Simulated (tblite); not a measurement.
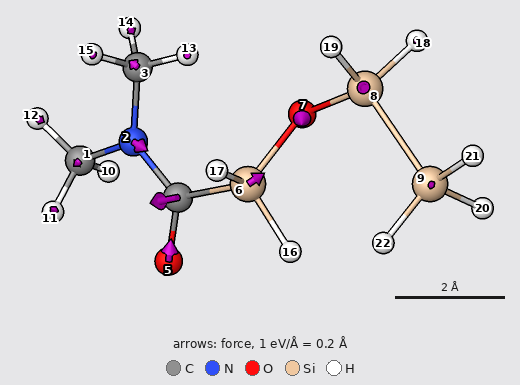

Starting geometry of C₃H₁₃NO₂Si₃ with the computed forces as purple arrows. Style: ball-and-stick. Shown at a tilt.

Level of theory: GFN2-xTB geometry optimisation, gas phase (tblite 0.8.0). 

### Is this structure relaxed? If not, where do the atoms go?

It isn't relaxed: the largest force vector, on a C atom, is 3.84 eV/Å. The final displacements have little in common with the starting forces (cosine between the two patterns 0.16). The largest move after the best rigid fit is that of an H atom, 0.97 Å. By element the largest moves are H 0.97 Å, O 0.80 Å, Si 0.50 Å, C 0.28 Å, N 0.04 Å. Some distances before and after: Si–Si 2.855 → 3.170 Å, O–Si 1.713 → 1.621 Å, O–Si 1.719 → 1.635 Å, C–Si 1.834 → 1.914 Å. Bond angles that change, for instance: Si–O–Si 112.6° → 153.4°, Si–Si–H 106.0° → 116.8°, O–Si–H 111.0° → 103.7°. Among other motions, groups turn about C–N by about 45°, O–Si by about 20°. After 93 geometry steps the energy has fallen by 0.922 eV. The run took 0.88 s on 1 thread of Arm Neoverse V2, with other jobs on the host.
